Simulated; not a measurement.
# LiTaO2: magnetic order and moments, part 4 of 4

This session on LiTaO2 sets out to relax the cell, then find which magnetic order is lowest, then follow the energy without spin against volume.

DFT PBE, scalar-relativistic, plane waves, PAW. The steps go on from the part before.

### 8 V/V0 = 1.06, start: no spin polarisation

The input, input.yaml:

```yaml
crystal:
  lattice:
    - [1.4642531381, 0.8453869434, 5.5306611704]
    - [-1.4642531381, 0.8453869434, 5.5306611704]
    - [0.0, -1.6907738869, 5.5306611704]
  atoms:
    - { symbol: Li, position: [0.0, 0.0, 0.0] }
    - { symbol: Ta, position: [0.5, 0.5, 0.5] }
    - { symbol: O, position: [0.2533569386, 0.2533569386, 0.2533569386] }
    - { symbol: O, position: [0.7466430614, 0.7466430614, 0.7466430614] }
basis:
  ecutwfc: 420
kpoints:
  mp_grid: { grid: [18, 18, 18] }
hamiltonian:
  xc: pbe
scf:
  occupations: { method: gaussian, width: 0.1 }
output:
  forces: true
  stress: true
  eigenvalues: true
  write_density: true
  write_potential: true
  elf: true
  volumetric_format: npy
```

The run is started by

```console
$ dft run input.yaml --threads 1 --pin off --max-ram 2560MiB --backend cpu --events-out ev --progress --plain --runs-dir out
```

Output:

```text
Warning: RAYON_NUM_THREADS=1 ignored (pool sized by the plan → 1); use --threads N
basis.fft_grid_basis auto: the FFT boxes are laid along the combinations [[1, -1, 0], [0, 1, 0], [0, -1, 1]] of the cell's own vectors, 2.929, 5.783 and 2.929 Å long. The dense box has 20×40×20 points. Along the cell's own vectors, as sized, it would have 40×40×40, 4.00 times as many. Of the 12 symmetry operations that the crystal satisfies within crystal.symmetry.tolerance (time reversal apart; of a slab, those that keep its plane) the dense box along the cell's own vectors carries 12, and the one as laid loses 8 of those. basis.fft_grid_basis: typed keeps the cell's own vectors: state it where this run's energies or levels are differenced outside the engine with another run's, or held beside a run that keeps those vectors. Those combinations have planes normal to reciprocal vector 3, as the cell's own vectors have. Each planar average written beside output.write_density, output.write_potential has a row for each plane of the box: 20. The volumetric files lie along those combinations, not along the cell's own vectors: a cube or XSF file states them, and fields.json those of NumPy files.
Engine: dft, x86_64-unknown-linux-gnu
Pseudopotentials: kind: paw
Pseudopotential: Li, paw, valence charge 3, recommended cutoff 420 eV (normal), Li.paw
Pseudopotential: Ta, paw, valence charge 13, recommended cutoff 420 eV (normal), Ta.paw
Pseudopotential: O, paw, valence charge 6, recommended cutoff 420 eV (normal), O.paw
Functional definition: PBE
  parameter kappa = 0.804
  parameter beta = 0.06672455060314922
  exchange = pbe_x(kappa = kappa, mu = beta*pi^2/3)
  correlation = pbe_c(beta = beta)
Crystal: 4 atoms, lattice volume = 41.077 Å³
Basis set: ecut = 420 eV, 793 PW (Γ), FFT grids on a1−a2, a2, −a2+a3, exchange–correlation on 40×80×40 points (8 copies of the dense FFT grid, shifted against one another)
Bands: 18, of which v1, the nominal top of the filled ones, is band 14 counted from 1 (13 counted from 0)
Symmetry: 12 space group operations
Space group: R-3m (ITA 166), of the structure as read, at distance tolerance 3.5e-5 Å
k-points: 580 of 5832
Non-local potential: Li, projectors of the file, l = 0: 3, l = 1: 2, l = 2: 1
Non-local potential: Ta, projectors of the file, l = 0: 3, l = 1: 2, l = 2: 2, l = 3: 1
Non-local potential: O, projectors of the file, l = 0: 2, l = 1: 2, l = 2: 1
PAW form: soft (Blöchl's): semilocal exchange-correlation on the pseudo side does not see the compensation charge
PAW one-centre angular grid: Li, 110 points (default); XC on 64 Gauss nodes
PAW one-centre angular grid: Ta, 590 points (default); XC on 64 Gauss nodes
PAW one-centre angular grid: O, 110 points (default); XC on 64 Gauss nodes
Initial density: superposition of atomic densities (neutral atoms: chi_scale 0, normalization atom), corrected by the library's trained network
Initial wavefunctions: pseudopotential atomic-orbital guess
Functional: x = pbe(κ = 0.804, μ = 0.2195149727645171), c = pbe(β = 0.06672455060314922)
SCF iter   1: F=—  HF=-11275.385942 eV  |F-HF|=—  |Δ(HF+E_count)|=         —  Δρ=8.27e-3  dr2=5.11e-2  ethr=1.77e-3  ⟨swp⟩=5.7  Hψ=48982  notcnv=0
preconditioner: auto → Kerker (q_TF=auto, 2.559 Å⁻¹)  [metal: Δε(μ)=0.013 eV  Ē_g=11.403 eV  σ=0.100 eV  W_gap=0.08  n_scr=10 (ndim 8)  ℏωp=24.6 eV  f_vac=0.000  D(μ)=0.67/eV (n_scr^D=2)]
SCF iter   2: F=—  HF=-11275.378912 eV  |F-HF|=—  |Δ(HF+E_count)|=   7.03e-3  Δρ=4.10e-3  dr2=1.08e-2  ethr=1.83e-4  ⟨swp⟩=1.0  Hψ=15159  notcnv=0
SCF iter   3: F=—  HF=-11275.377345 eV  |F-HF|=—  |Δ(HF+E_count)|=   1.57e-3  Δρ=1.92e-3  dr2=4.14e-3  ethr=3.85e-5  ⟨swp⟩=1.9  Hψ=13864  notcnv=0
SCF iter   4: F=—  HF=-11275.376427 eV  |F-HF|=—  |Δ(HF+E_count)|=   9.18e-4  Δρ=4.99e-4  dr2=1.72e-4  ethr=1.48e-5  ⟨swp⟩=2.4  Hψ=13826  notcnv=0
SCF iter   5: F=—  HF=-11275.376409 eV  |F-HF|=—  |Δ(HF+E_count)|=   1.79e-5  Δρ=1.56e-4  dr2=1.81e-5  ethr=6.13e-7  ⟨swp⟩=2.0  Hψ=14422  notcnv=0
SCF iter   6: F=—  HF=-11275.376418 eV  |F-HF|=—  |Δ(HF+E_count)|=   8.72e-6  Δρ=4.41e-5  dr2=1.25e-6  ethr=6.47e-8  ⟨swp⟩=2.0  Hψ=14137  notcnv=0
SCF iter   7: F=-11275.376418 eV  HF=-11275.376418 eV  |F-HF|=4.89e-9  |Δ(HF+E_count)|=   5.21e-8  Δρ=1.22e-5  dr2=7.82e-8  ethr=3.57e-10  ⟨swp⟩=6.6  Hψ=66527  notcnv=0
SCF 1 converged in 7 iterations: F = -11275.376418 eV  dr2 = 7.82e-8
SCF converged after 7 iterations
Free energy (F): -11275.376418 eV
Harris-Foulkes:  -11275.376418 eV  (|F-HF|=4.89e-9)
Internal energy: -11275.373037 eV  (E = F + TS)
E sigma→0 (E₀):  -11275.374727 eV
Entropy (-TS):   -0.003381 eV (-0.845 meV/atom)
Fermi energy:    12.864743 eV
--- Per-component energies (eV) ---
  E_band       = -228.099045
  E_kinetic    = 737.587650
  E_local      = -1527.012950  (includes V_loc(G=0)·N_el)
  E_nonlocal   = 76.732837
  E_hartree    = 544.077512
  E_xc         = -377.320354
  E_vxc        = -406.973584  (∫ρ·V_xc dr)
  E_paw        = -8733.307904  (= ΣΔE_a)
  E_vpaw       = -196.593679  (= ΣTr[D̂ρ^β])
  E_aug_tail   = 0.004937  (compensation charges beyond the density's cutoff)
  E_ewald      = -1996.134763
  E_smearing   = -0.003381  (= −TS)
  E_closure    = 0.000000  (closes the sum)
  Σ components = -11275.376418   (vs F -11275.376418, Δ=0.00e0)
--- Forces (eV/Å), atoms counted from 1 ---
  atom   1  Li     0.00000000     0.00000000     0.00000000
  atom   2  Ta    -0.00000000     0.00000000     0.00000000
  atom   3  O      0.00000000     0.00000000    -0.63211559
  atom   4  O      0.00000000    -0.00000000     0.63211559
  max |Σ_I F_I| component: 4.63e-18 eV/Å
--- Stress (GPa, compression-positive) ---
      -11.136222       0.000000       0.000000
        0.000000     -11.136222      -0.000000
        0.000000      -0.000000     -10.814150
  P = ⅓ Tr σ = -11.0289 GPa (-110.289 kbar)
--- Band table (eV; the first three rows and the last of 580) ---
  k-point 0: bands = ["-56.1651", "-32.9367", "-22.7744", "-22.2360", "-22.2360", "-7.4148", "-6.3294", "4.6218", "7.9654", "7.9654", "8.7867", "9.6083", "9.6083", "11.7900", "13.4477", "13.4477", "15.1599", "16.8093"]
  k-point 1: bands = ["-56.1628", "-32.9360", "-22.7679", "-22.2689", "-22.2430", "-7.3773", "-6.3335", "4.7002", "7.7964", "7.9819", "8.8685", "9.4125", "9.5597", "11.8417", "13.3598", "13.5292", "15.3244", "16.6661"]
  k-point 2: bands = ["-56.1560", "-32.9340", "-22.7489", "-22.3629", "-22.2631", "-7.2701", "-6.3446", "4.9229", "7.4631", "8.0193", "8.8832", "8.9629", "9.4357", "11.9698", "13.1573", "13.7670", "15.7193", "16.5370"]
  k-point 579: bands = ["-56.1651", "-32.9368", "-22.7744", "-22.2360", "-22.2360", "-7.2652", "-6.5177", "5.3016", "7.4174", "8.0069", "8.0069", "9.5422", "9.5422", "12.4563", "13.4881", "13.4881", "15.5622", "16.7481"]
```

Wall time 9.5 s (1 thread of AMD EPYC 9R45 (Zen 5), shared host); peak memory 0.65 GiB.

The maps below are laid out on this run's own conventional cell (a, b, c = 2.929, 2.929, 16.592 Å).

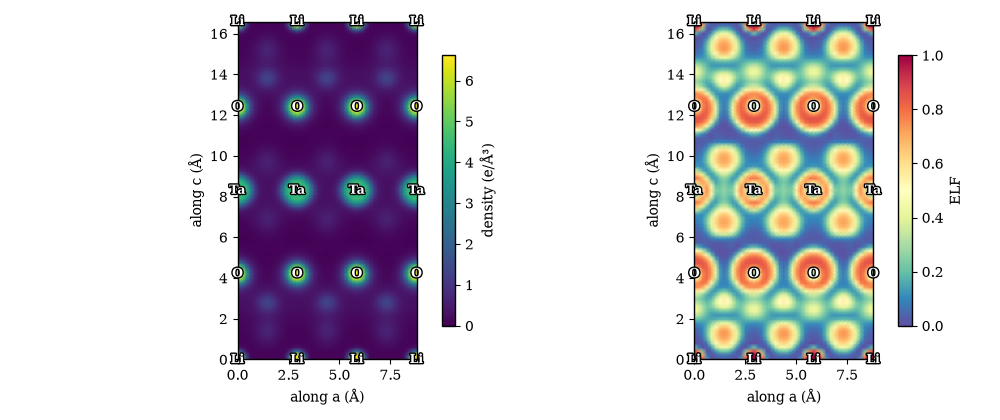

Density (left) and ELF (right) in a lattice plane of the grid's cell (edges 2.93 and 16.59 Å, at 0.000 of the third edge), which holds Li and Ta and O. Only atoms in the plane are labelled; the density scale stops at 6.62 e/Å³. Both are smooth fields of the valence electrons: close to the nuclei they are not physical.

The highest ELF values outside the cores: 0.85 beside O, off the lines to its neighbours, 0.6 Å from O; 0.85 in the shell around O, 0.6 Å from O.

Read-out: -2818.8437 eV/atom at zero smearing, pressure -11.03 GPa, largest force 0.632 eV/Å and no gap on the mesh.

### 9 V/V0 = 1.12, start: no spin polarisation

input.yaml, as its differences from that of step 8:

```diff
@@ -2,5 +2,5 @@
   lattice:
-    - [1.4642531381, 0.8453869434, 5.5306611704]
-    - [-1.4642531381, 0.8453869434, 5.5306611704]
-    - [0.0, -1.6907738869, 5.5306611704]
+    - [1.491375082, 0.861045805, 5.6331040323]
+    - [-1.491375082, 0.861045805, 5.6331040323]
+    - [0.0, -1.7220916101, 5.6331040323]
   atoms:
@@ -22,5 +22 @@
   eigenvalues: true
-  write_density: true
-  write_potential: true
-  elf: true
-  volumetric_format: npy
```

The run is started by

```console
$ dft run input.yaml --threads 1 --pin off --max-ram 2560MiB --backend cpu --events-out ev --progress --plain --runs-dir out
```

Output, cut to the lines that bear on the results:

```text
Warning: RAYON_NUM_THREADS=1 ignored (pool sized by the plan → 1); use --threads N
[...]
[... 5 set-up lines as earlier in the session ...]
[...]
Crystal: 4 atoms, lattice volume = 43.402 Å³
[...]
  atom   4  O     -0.00000000    -0.00000000     1.12399932
[...]
--- Stress (GPa, compression-positive) ---
      -19.206831       0.000000       0.000000
        0.000000     -19.206831      -0.000000
        0.000000      -0.000000     -18.666047
  P = ⅓ Tr σ = -19.0266 GPa (-190.266 kbar)
--- Band table (eV; the first three rows and the last of 580) ---
  k-point 0: bands = ["-57.1623", "-33.8439", "-23.7080", "-23.2644", "-23.2644", "-7.9400", "-7.0011", "4.0629", "7.3319", "7.3319", "8.0723", "8.8570", "8.8570", "10.9271", "12.5188", "12.5188", "13.9247", "15.6467"]
[...]
```

It took 6.8 s on 1 thread of AMD EPYC 9R45 (Zen 5), shared host; peak memory 0.64 GiB.

Result: -2818.7883 eV/atom at zero smearing, pressure -19.03 GPa, largest force 1.124 eV/Å and no gap on the mesh.

### 10 V/V0 = 1.2, start: no spin polarisation

input.yaml, as its differences from that of step 9:

```diff
@@ -2,5 +2,5 @@
   lattice:
-    - [1.491375082, 0.861045805, 5.6331040323]
-    - [-1.491375082, 0.861045805, 5.6331040323]
-    - [0.0, -1.7220916101, 5.6331040323]
+    - [1.5260705931, 0.8810772677, 5.7641531734]
+    - [-1.5260705931, 0.8810772677, 5.7641531734]
+    - [0.0, -1.7621545354, 5.7641531734]
   atoms:
```

The run is started by

```console
$ dft run input.yaml --threads 1 --pin off --max-ram 2560MiB --backend cpu --events-out ev --progress --plain --runs-dir out
```

Output, cut to the lines that bear on the results:

```text
Warning: RAYON_NUM_THREADS=1 ignored (pool sized by the plan → 1); use --threads N
[...]
[... 5 set-up lines as earlier in the session ...]
[...]
Crystal: 4 atoms, lattice volume = 46.502 Å³
[...]
  atom   4  O      0.00000000     0.00000000     1.61523660
[...]
--- Stress (GPa, compression-positive) ---
      -26.568636       0.000000       0.000000
        0.000000     -26.568636      -0.000000
        0.000000      -0.000000     -25.824968
  P = ⅓ Tr σ = -26.3207 GPa (-263.207 kbar)
--- Band table (eV; the first three rows and the last of 580) ---
  k-point 0: bands = ["-58.3605", "-34.9379", "-24.8424", "-24.4913", "-24.4913", "-8.5607", "-7.7802", "3.4061", "6.5802", "6.5802", "7.2299", "7.9704", "7.9704", "9.8969", "11.4092", "11.4092", "12.4840", "14.2632"]
[...]
```

Wall time 7.2 s (1 thread of AMD EPYC 9R45 (Zen 5), shared host); peak memory 0.7 GiB.

Read-out: -2818.6773 eV/atom at zero smearing, pressure -26.32 GPa, largest force 1.615 eV/Å and no gap on the mesh.

### 11 V/V0 = 1.3, start: no spin polarisation

input.yaml, as its differences from that of step 10:

```diff
@@ -2,5 +2,5 @@
   lattice:
-    - [1.5260705931, 0.8810772677, 5.7641531734]
-    - [-1.5260705931, 0.8810772677, 5.7641531734]
-    - [0.0, -1.7621545354, 5.7641531734]
+    - [1.5673355795, 0.9049016187, 5.9200160172]
+    - [-1.5673355795, 0.9049016187, 5.9200160172]
+    - [0.0, -1.8098032375, 5.9200160171]
   atoms:
```

The run is started by

```console
$ dft run input.yaml --threads 1 --pin off --max-ram 2560MiB --backend cpu --events-out ev --progress --plain --runs-dir out
```

Output, cut to the lines that bear on the results:

```text
Warning: RAYON_NUM_THREADS=1 ignored (pool sized by the plan → 1); use --threads N
[...]
[... 5 set-up lines as earlier in the session ...]
[...]
Crystal: 4 atoms, lattice volume = 50.378 Å³
[...]
  atom   4  O     -0.00000000    -0.00000000     2.03914677
[...]
--- Stress (GPa, compression-positive) ---
      -32.062791       0.000000       0.000000
        0.000000     -32.062791      -0.000000
        0.000000      -0.000000     -31.195420
  P = ⅓ Tr σ = -31.7737 GPa (-317.737 kbar)
--- Band table (eV; the first three rows and the last of 580) ---
  k-point 0: bands = ["-59.6775", "-36.1513", "-26.1035", "-25.8308", "-25.8308", "-9.2347", "-8.6080", "2.7007", "5.7643", "5.7643", "6.3214", "7.0153", "7.0153", "8.7707", "10.1954", "10.1954", "10.9530", "12.7559"]
[...]
```

Wall time 9.5 s (1 thread of AMD EPYC 9R45 (Zen 5), shared host); peak memory 0.73 GiB.

This run gives -2818.4999 eV/atom at zero smearing, pressure -31.77 GPa, largest force 2.039 eV/Å and no gap on the mesh.

### 12 Summary: the volume

The cell is scaled evenly at fixed fractional positions; V0 is the volume of the base cell. Start: no spin polarisation.

| V/V0 | energy above the lowest (meV/atom) | pressure (GPa) |
| --- | --- | --- |
| 1.06 | 0.00 | -11.0 |
| 1.12 | 55.3 | -19.0 |
| 1.20 | 166 | -26.3 |
| 1.30 | 344 | -31.8 |

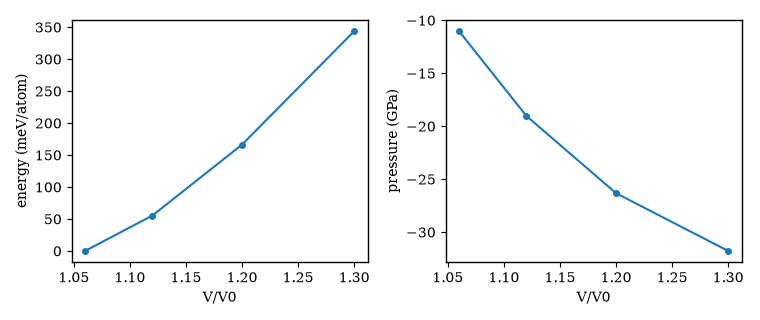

Energy above the lowest point and pressure against volume.

### 13 Summary of results

The summary covers parts 1 to 4. Changes of volume or cell count from the first structure of part 1.

| quantity | value |
| --- | --- |
| relaxed cell (conventional) | a = 2.872 Å, b = 2.872 Å, c = 16.273 Å, α = 90.00°, β = 90.00°, γ = 120.00° |
| space group (0.01 Å) | R-3m (No. 166) |
| volume | 9.69 Å³/atom |
| formation energy (elements from runs with the same settings, not shown) | -2.15 eV/atom |
| magnetic state | non-magnetic from all starts in the table |
| lowest point, start “no spin polarisation” | V/V0 = 1.06 |

In words: The relaxed volume is 4.9 % larger than at the start. All starts in the table end without moments: as far as tried, the cell is non-magnetic at this level. For the start “no spin polarisation” the lowest point lies at V/V0 = 1.06, the smallest volume tried; all points are expanded cells, and the minimum lies below them. Spin-orbit coupling is left out for Ta.
